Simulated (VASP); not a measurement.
**Run report: Pt, single-point calculation**

The run: single-point calculation of Pt (C2/m, 2 atoms in the cell). Method and program: Kohn-Sham DFT of a periodic cell, PBE, VASP PAW PBE potentials, recommended, no spin polarisation (VASP 6.6.1).

The structure was made by swapping elements on the sites of another compound; it need not be a known phase. It belongs to a series of runs on one base structure; here: Bi type (C2/m, No. 12).

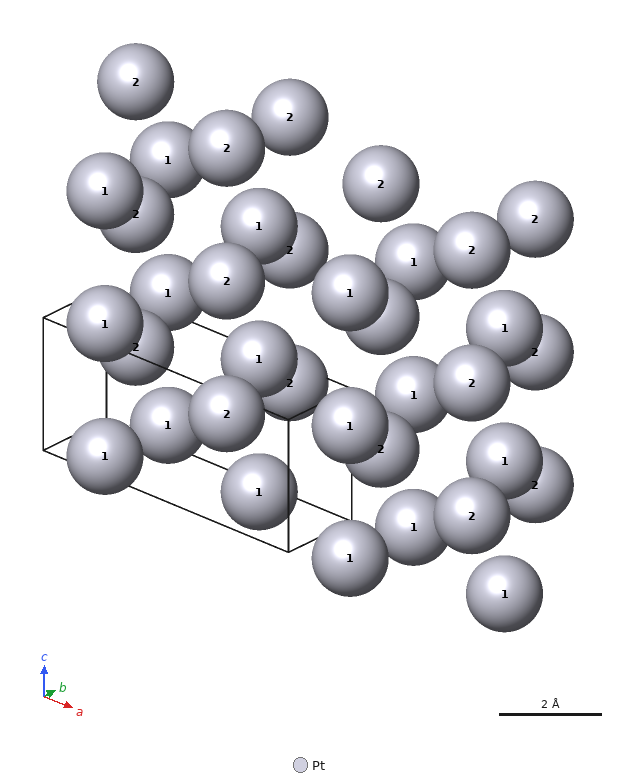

*The input geometry (spheres-only view of the cell 2 times as large as that of the calculation, set on its symmetry axes, repeated 2 × 1 × 3, seen slightly off an axis; atoms are numbered from 1 in the order of the input).*

## INCAR
```
SYSTEM = Pt
PREC = Accurate
ENCUT = 520
EDIFF = 1E-6
ISMEAR = 0
SIGMA = 0.1
LREAL = .FALSE.
LASPH = .TRUE.
NELM = 100
ALGO = Normal
ISIF = 2
LWAVE = .FALSE.
LCHARG = .FALSE.
GGA = PE
NBANDS = 17
```

## KPOINTS
```
regular mesh
0
G
  6 6 8
  0 0 0
```

## POSCAR
```
Pt
1.0
    2.6626127786     -2.4384485366      0.0000000000
    2.6626127786      2.4384485366      0.0000000000
   -0.9185721989      0.0000000000      2.4683844548
Pt
2
Direct
    0.2518000000      0.2518000000      0.1490000000
    0.7482000000      0.7482000000      0.8510000000
```

Launched with:
```bash
cat potpaw_PBE.64/Pt/POTCAR > POTCAR
mpirun -np 1 vasp_std > vasp.out
```

## OSZICAR
```
N       E                     dE             d eps       ncg     rms          rms(c)
DAV:   1     0.101543773390E+03    0.10154E+03   -0.10390E+04  3026   0.113E+03
DAV:   2    -0.104632938890E+02   -0.11201E+03   -0.10619E+03  3254   0.244E+02
DAV:   3    -0.122938150375E+02   -0.18305E+01   -0.18141E+01  3852   0.314E+01
DAV:   4    -0.123036429128E+02   -0.98279E-02   -0.98267E-02  3651   0.237E+00
DAV:   5    -0.123037507398E+02   -0.10783E-03   -0.10783E-03  3647   0.258E-01    0.165E+01
DAV:   6    -0.116348519744E+02    0.66890E+00   -0.11435E+00  3227   0.901E+00    0.875E+00
DAV:   7    -0.115676914534E+02    0.67161E-01   -0.18663E-01  3734   0.358E+00    0.320E+00
DAV:   8    -0.115610011031E+02    0.66904E-02   -0.17553E-02  3326   0.104E+00    0.659E-01
DAV:   9    -0.115606296480E+02    0.37146E-03   -0.39074E-04  3433   0.164E-01    0.348E-02
DAV:  10    -0.115606460066E+02   -0.16359E-04   -0.17015E-05  3751   0.271E-02    0.506E-03
DAV:  11    -0.115606463613E+02   -0.35469E-06   -0.67179E-07  2104   0.633E-03
   1 F= -.11560646E+02 E0= -.11552428E+02  d E =-.164366E-01
```

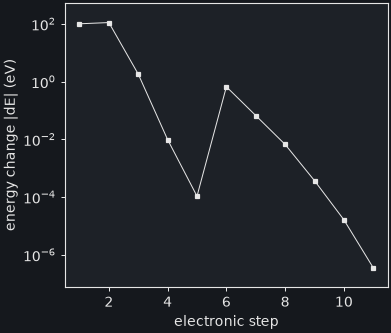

*Convergence of the self-consistent field: energy change |dE| against the electronic step.*

It takes 11 electronic steps. The density is held fixed in the first few steps, and dE rises again when its update begins.

## Parts of OUTCAR
```
SYSTEM = Pt
   PREC = Accurate
   ENCUT = 520
   EDIFF = 1E-6
   ISMEAR = 0
   LREAL = .FALSE.
   LASPH = .TRUE.
   NELM = 100
   ISIF = 2
   GGA = PE

 ion  position               nearest neighbor table
   1  0.252  0.252  0.149-   2 2.52   2 2.56   2 2.56   2 2.65   2 3.01   2 3.06   2 3.06
   2  0.748  0.748  0.851-   1 2.52   1 2.56   1 2.56   1 2.65   1 3.01   1 3.06   1 3.06

  LATTYP: Found a base centered monoclinic cell.
 ALAT       =     5.3252255572
 B/A-ratio  =     0.9158104236
 C/A-ratio  =     0.4945820443
 COS(beta)  =    -0.3487682516

  Lattice vectors:

 A1 = (   2.6626127786,  -2.4384485366,   0.0000000000)
 A2 = (   2.6626127786,   2.4384485366,   0.0000000000)
 A3 = (  -0.9185721989,   0.0000000000,   2.4683844548)

Analysis of symmetry for initial positions (statically):
=====================================================================
 Subroutine PRICEL returns:
 Original cell was already a primitive cell.

 Routine SETGRP: Setting up the symmetry group for a
 base centered monoclinic supercell.

 Subroutine GETGRP returns: Found  4 space group operations
 (whereof  4 operations were pure point group operations)
 out of a pool of  4 trial point group operations.

The static configuration has the point symmetry C_2h.

Analysis of symmetry for dynamics (positions and initial velocities):
=====================================================================
 Subroutine PRICEL returns:
 Original cell was already a primitive cell.

 Routine SETGRP: Setting up the symmetry group for a
 base centered monoclinic supercell.

 Subroutine GETGRP returns: Found  4 space group operations
 (whereof  4 operations were pure point group operations)
 out of a pool of  4 trial point group operations.

The dynamic configuration has the point symmetry C_2h.

 Subroutine INISYM returns: Found  4 space group operations
 (whereof  4 operations are pure point group operations),
 and found     1 'primitive' translations

----------------------------------------------------------------------------------------

                                     Primitive cell

  volume of cell :      32.0527

  direct lattice vectors                    reciprocal lattice vectors
     2.662612779 -2.438448537  0.000000000     0.187785473 -0.205048412  0.069881543
     2.662612779  2.438448537  0.000000000     0.187785473  0.205048412  0.069881543
    -0.918572199  0.000000000  2.468384455     0.000000000  0.000000000  0.405123277

  length of vectors
     3.610476156  3.610476156  2.633760942     0.286690888  0.286690888  0.405123277

  position of ions in fractional coordinates (direct lattice)
     0.251800000  0.251800000  0.149000000
     0.748200000  0.748200000  0.851000000

  ion indices of the primitive-cell ions
   primitive index   ion index
                 1           1
                 2           2

----------------------------------------------------------------------------------------

 KPOINTS: regular mesh

Automatic generation of k-mesh.
 Grid dimensions read from file:
 generate k-points for:    6    6    8

 Generating k-lattice:

  Cartesian coordinates                     Fractional coordinates (reciprocal lattice)
     0.031297579 -0.034174735  0.011646924     0.166666667 -0.000000000  0.000000000
     0.031297579  0.034174735  0.011646924    -0.000000000  0.166666667  0.000000000
     0.000000000  0.000000000  0.050640410     0.000000000  0.000000000  0.125000000

  Length of vectors
     0.047781815  0.047781815  0.050640410

  Shift w.r.t. Gamma in fractional coordinates (k-lattice)
     0.000000000  0.000000000  0.000000000

 Subroutine IBZKPT returns following result:
 ===========================================

 Found     89 irreducible k-points:

 Following reciprocal coordinates:
            Coordinates               Weight
  0.000000  0.000000  0.000000      1.000000
  0.166667 -0.000000  0.000000      4.000000
  0.333333 -0.000000  0.000000      4.000000
  0.500000 -0.000000  0.000000      2.000000
  0.166667  0.166667  0.000000      2.000000
  0.333333  0.166667  0.000000      4.000000
  0.500000  0.166667  0.000000      4.000000
 -0.333333  0.166667 -0.000000      4.000000
 -0.166667  0.166667  0.000000      2.000000
  0.333333  0.333333  0.000000      2.000000
  0.500000  0.333333  0.000000      4.000000
 -0.333333  0.333333  0.000000      2.000000
  0.500000  0.500000  0.000000      1.000000
  0.000000  0.000000  0.125000      2.000000
  0.166667 -0.000000  0.125000      4.000000
  0.333333 -0.000000  0.125000      4.000000
  0.500000 -0.000000  0.125000      4.000000
 -0.333333  0.000000  0.125000      4.000000
 -0.166667  0.000000  0.125000      4.000000
  0.166667  0.166667  0.125000      2.000000
  0.333333  0.166667  0.125000      4.000000
  0.500000  0.166667  0.125000      4.000000
 -0.333333  0.166667  0.125000      4.000000
 -0.166667  0.166667  0.125000      4.000000
 [... further k-points ...]
   k-points           NKPTS =     89   k-points in BZ     NKDIM =     89   number of bands    NBANDS=     17
   number of dos      NEDOS =    301   number of ions     NIONS =      2
   total plane-waves  NPLWV =  15680
   dimension x,y,z NGX =    28 NGY =   28 NGZ =   20
   dimension x,y,z NGXF=    56 NGYF=   56 NGZF=   40
   ions per type =               2
   NGX,Y,Z   is equivalent  to a cutoff of  12.89, 12.89, 12.62 a.u.
   NGXF,Y,Z  is equivalent  to a cutoff of  25.79, 25.79, 25.25 a.u.
 SYSTEM =  Pt
   PREC   = accura    normal or accurate (medium, high low for compatibility)
   ISTART =      0    job   : 0-new  1-cont  2-samecut
   ICHARG =      2    charge: 1-file 2-atom 10-const
   ISPIN  =      1    spin polarized calculation?
   LNONCOLLINEAR =      F non collinear calculations
   LSORBIT =      F    spin-orbit coupling
   LASPH  =      T    aspherical Exc in radial PAW
   ENCUT  =  520.0 eV  38.22 Ry    6.18 a.u.   6.71  6.71  4.90*2*pi/ulx,y,z
   NELM   =    100;   NELMIN=  2; NELMDL= -5     # of ELM steps
   EDIFF  = 0.1E-05   stopping-criterion for ELM
   LREAL  =      F    real-space projection
   EDIFFG = 0.1E-04   stopping-criterion for IOM
   NSW    =      0    number of steps for IOM
   IBRION =     -1    ionic relax: 0-MD 1-quasi-New 2-CG
   NFREE  =      0    steps in history (QN), initial steepest desc. (CG)
   ISIF   =      2    stress and relaxation
   ISYM   =      2    0-nonsym 1-usesym 2-fastsym
   POTIM  = 0.5000    time-step for ionic-motion
   TEBEG  =    0.0;   TEEND  =   0.0 temperature during run
   PSTRESS=    0.0 pullay stress
   NELECT =      20.0000    total number of electrons
   NUPDOWN=      -1.0000    fix difference up-down
   EMIN   =  10.00;   EMAX   =-10.00  energy-range for DOS
   EFERMI =   0.00;   METHOD = LEGACY
   ISMEAR =     0;   SIGMA  =   0.10  broadening in eV -4-tet -1-fermi 0-gaus
   EFERMI_NEDOS =   21; number of points for ismear=-14 and -15
   IALGO  =     38    algorithm
   IMIX   =      4    mixing-type and parameters
     AMIX     =   0.40;   BMIX     =  1.00
     AMIX_MAG =   1.60;   BMIX_MAG =  1.00
  volume/ion in A,a.u.               =      16.03       108.15
  Fermi-wavevector in a.u.,A,eV,Ry     =   1.398932  2.643599 26.626759  1.957012
  Thomas-Fermi vector in A             =   2.522042
   LORBIT       =      0    0 simple, 1 ext, 2 COOP (PROOUT), +10 PAW based schemes
   GGA     = PE    functional components
   LHFCALC =     F    Hartree Fock is set to
   AEXX    =    0.0000 exact exchange contribution
   IVDW    =     0    specifies the selected vdW correction
   LEPSILON=     F    determine dielectric tensor
   LRPA    =     F    only Hartree local field effects (RPA)
 non-spin polarized calculation
 Gauss-broadening in eV      SIGMA  =   0.10
  energy-cutoff  :      520.00
  volume of cell :       32.05
 maximum number of plane-waves:       875
   NGX = 13   NGY = 13   NGZ =  9

 number of electron      20.0000001 magnetization

 Free energy of the ion-electron system (eV)
  ---------------------------------------------------
  ext. energy  EPLUGINS =         0.00000000
  ---------------------------------------------------
  free energy    TOTEN  =       -11.56064636 eV

  energy without entropy =      -11.54420973  energy(sigma->0) =      -11.55242805

 E-fermi :  10.1759     XC(G=0): -13.0425     alpha+bet :-15.6341

 val. band max:       10.1686358292   @ k =  -0.1667   0.1667   0.3750
 cond. band min:      10.1802781026   @ k =   0.5000   0.3333   0.5000
 fundamental gap:      0.0116422734
 Fermi energy:        10.1758714566

 k-point     1 :       0.0000    0.0000    0.0000
  band No.  band energies     occupation
      1       0.6410      2.00000
      2       3.6222      2.00000
      3       4.2189      2.00000
      4       4.4525      2.00000
      5       5.3557      2.00000
      6       8.3617      2.00000
      7       8.6103      2.00000
      8       9.1272      2.00000
      9       9.3532      2.00000
     10      10.4590      0.00006
     11      11.6959      0.00000
     12      15.1293      0.00000
     13      15.1814      0.00000
     14      21.5046      0.00000
     15      25.4106      0.00000
     16      25.9618      0.00000
     17      26.3855      0.00000

 k-point     2 :       0.1667   -0.0000    0.0000
  band No.  band energies     occupation
      1       1.0926      2.00000
      2       3.9268      2.00000
      3       4.2228      2.00000
      4       4.6158      2.00000
      5       5.3059      2.00000
      6       8.3569      2.00000
      7       8.3975      2.00000
      8       9.4105      2.00000
      9       9.4378      2.00000
     10      10.0912      1.76884
     11      10.5337      0.00000
     12      13.1667      0.00000
     13      16.8296      0.00000
     14      22.8918      0.00000
     15      25.1064      0.00000
     16      25.6032      0.00000
     17      26.0740      0.00000

 k-point     3 :       0.3333   -0.0000    0.0000
  band No.  band energies     occupation
      1       2.3096      2.00000
      2       4.0147      2.00000
      3       4.7339      2.00000
      4       5.2574      2.00000
      5       5.3119      2.00000
      6       7.7260      2.00000
      7       8.1119      2.00000
      8       8.9581      2.00000
      9       9.2212      2.00000
     10       9.6657      2.00000
     11       9.9804      1.99429
     12      10.4792      0.00002
     13      19.6596      0.00000
     14      23.5281      0.00000
     15      23.7981      0.00000
     16      24.3907      0.00000
     17      26.7440      0.00000

 k-point     4 :       0.5000   -0.0000    0.0000
  band No.  band energies     occupation
      1       3.5415      2.00000
      2       3.6130      2.00000
      3       5.0759      2.00000
      4       5.5525      2.00000
      5       6.1523      2.00000
      6       6.6616      2.00000
      7       7.6071      2.00000
      8       8.1187      2.00000
      9       8.8265      2.00000
     10       9.5792      2.00000
     11       9.7794      2.00000
     12      10.2790      0.14489
     13      22.1621      0.00000
     14      22.3125      0.00000
     15      23.6488      0.00000
     16      23.7156      0.00000
     17      25.9717      0.00000

 k-point     5 :       0.1667    0.1667    0.0000
  band No.  band energies     occupation
      1       1.4398      2.00000
      2       4.1303      2.00000
      3       4.2693      2.00000
      4       4.9208      2.00000
      5       5.4119      2.00000
      6       8.0141      2.00000
      7       8.3933      2.00000
      8       9.0473      2.00000
      9       9.3676      2.00000
     10       9.8507      2.00000
     11      10.1361      1.42631
     12      14.0857      0.00000
     13      15.3373      0.00000
     14      22.6314      0.00000
     15      24.3727      0.00000
     16      26.2354      0.00000
     17      27.3014      0.00000

 [... the levels of 18 k-points are left out ...]

 k-point    24 :      -0.1667    0.1667    0.1250
  band No.  band energies     occupation
      1       2.0087      2.00000
      2       4.3768      2.00000
      3       4.7520      2.00000
      4       4.9888      2.00000
      5       5.3661      2.00000
      6       7.6055      2.00000
      7       8.0118      2.00000
      8       8.6870      2.00000
      9       8.7908      2.00000
     10       9.7825      2.00000
     11      10.5188      0.00000
     12      13.8673      0.00000
     13      16.7790      0.00000
     14      23.9648      0.00000
     15      25.1159      0.00000
     16      25.5762      0.00000
     17      26.5334      0.00000

 [... further k-points ...]

------------------------ aborting loop because EDIFF is reached ----------------------------------------

  FORCE on cell =-STRESS in cart. coord.  units (eV):
  Direction    XX          YY          ZZ          XY          YZ          ZX
  --------------------------------------------------------------------------------------
  -------------------------------------------------------------------------------------
  Total        1.9934811      2.8873015      3.9301525      0.0000000      0.0000000     -0.0211438
  in kB       99.6456381    144.3239170    196.4516022      0.0000000      0.0000000     -1.0568880
  external PRESSURE =     146.8070524 kB  Pullay stress =       0.0000000 kB

 VOLUME and BASIS-vectors are now :
 -----------------------------------------------------------------------------
  energy-cutoff  :      520.00
  volume of cell :       32.05
      direct lattice vectors                 reciprocal lattice vectors
     2.662612779 -2.438448537  0.000000000     0.187785473 -0.205048412  0.069881543
     2.662612779  2.438448537  0.000000000     0.187785473  0.205048412  0.069881543
    -0.918572199  0.000000000  2.468384455     0.000000000  0.000000000  0.405123277

 POSITION                                       TOTAL-FORCE (eV/Angst)
 -----------------------------------------------------------------------------------
      1.20402      0.00000      0.36779         0.711199      0.000000      0.654849
      3.20263      0.00000      2.10060        -0.711199      0.000000     -0.654849
 -----------------------------------------------------------------------------------
    total drift:                               -0.000000      0.000000      0.000000

  FREE ENERGIE OF THE ION-ELECTRON SYSTEM (eV)
  ---------------------------------------------------
  free  energy   TOTEN  =       -11.5606463613 eV

  energy  without entropy=      -11.5442097294  energy(sigma->0) =      -11.55242805
```

## CONTCAR
```
Pt
   1.00000000000000
     2.6626127785999998   -2.4384485366000002    0.0000000000000000
     2.6626127785999998    2.4384485366000002    0.0000000000000000
    -0.9185721989000000    0.0000000000000000    2.4683844547999998
  Pt
     2
Direct
     0.2518000000000029    0.2518000000000029    0.1490000000000009
     0.7481999999999971    0.7481999999999971    0.8509999999999991

  0.00000000E+00  0.00000000E+00  0.00000000E+00
  0.00000000E+00  0.00000000E+00  0.00000000E+00
```

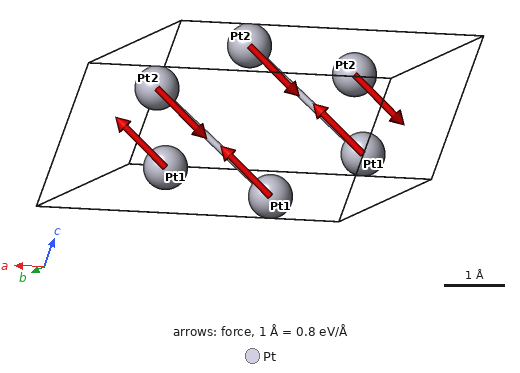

*Forces on the atoms as red arrows (ball-and-stick view of the cell 2 times as large as that of the calculation, set on its symmetry axes, seen at an oblique angle; atoms are numbered from 1 in the order of the input).*

The largest act on Pt1, Pt2 (0.97 eV/Å). The geometry is not a stationary point of this energy.

## Summary

```tsv
quantity	value
outcome	converged
space group (tolerance 0.01 Å)	C2/m (12)
electrons treated	20
free energy	−11.5606 eV
Fermi energy	10.176 eV
gap on the k-point mesh	none (metallic)
pressure	14.68 GPa
largest force (length of the vector)	0.967 eV/Å
hardware	1 thread of Intel Xeon (Granite Rapids), 64 GiB of memory available, shared host
wall time	13 s
peak memory	0.17 GiB
```

## Notes

Spin–orbit coupling is left out, which matters for Pt.
